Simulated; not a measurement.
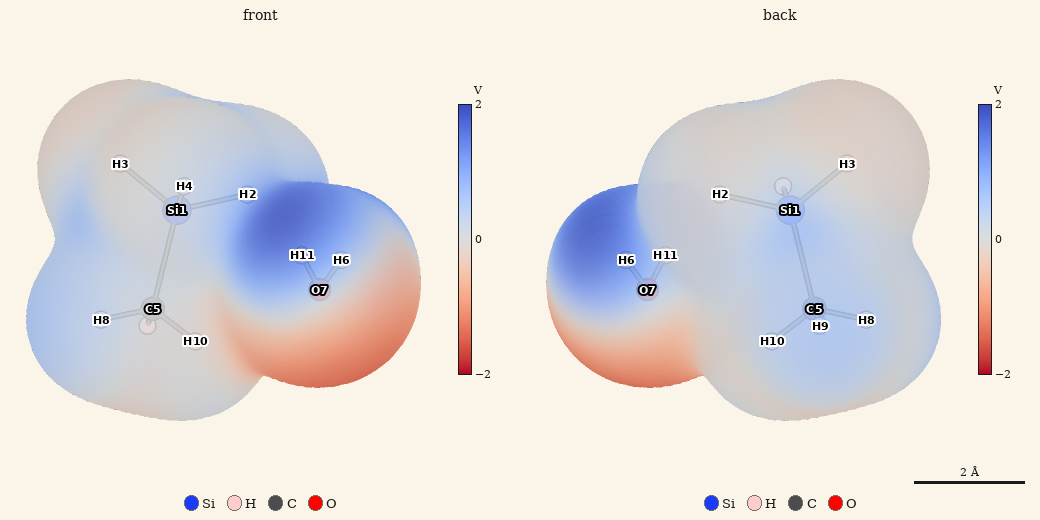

CH$_{6}$Si···H$_{2}$O. The molecular electrostatic potential painted on the density surface at 0.001 e/bohr³, seen from the front and from behind; the colour scale runs from red (negative) to blue (positive).

The reactant side of a reaction path; geometry: PBE0-D4/def2-TZVP.

Level of theory: RKS PBE0-D4/def2-TZVPP.

Input

```
crystal:
  periodic: [false, false, false]
  atoms:
    - {symbol: Si, position_ang: [-1.113711, -0.190227, 0.105097]}
    - {symbol: H, position_ang: [-0.797715, -1.367974, -0.752181]}
    - {symbol: H, position_ang: [-2.462832, -0.416380, 0.693220]}
    - {symbol: H, position_ang: [-1.208462, 1.003111, -0.782894]}
    - {symbol: C, position_ang: [0.174912, 0.050089, 1.431918]}
    - {symbol: H, position_ang: [1.325692, -0.571017, -2.026912]}
    - {symbol: O, position_ang: [1.684508, 0.264477, -1.717613]}
    - {symbol: H, position_ang: [-0.066248, 0.913853, 2.055473]}
    - {symbol: H, position_ang: [0.235129, -0.828437, 2.078176]}
    - {symbol: H, position_ang: [1.150043, 0.212624, 0.968977]}
    - {symbol: H, position_ang: [1.078686, 0.929880, -2.053362]}
basis:
  gaussian: {orbitals: def2-TZVPP}
hamiltonian: {xc: pbe0, dispersion: d4}
output: {orbitals: {seedname: orbitals}}
```

Run with:

```sh
dft run in.yaml --threads 4 --pin off --events-out ev --progress --plain --max-ram 9574MiB
```

**Describe the electrostatic potential map.**

The most negative region (about −1.3 V) lies over O7, the most positive (about +1.8 V) over H6 and H11. O7 is a likely acceptor of a hydrogen bond.

Run time: the PBE0-D4/def2-TZVPP run behind this (11 atoms in its input) took 0.75 s on 4 threads of AMD EPYC 9R45. The host was shared with other jobs. The program was a development build.
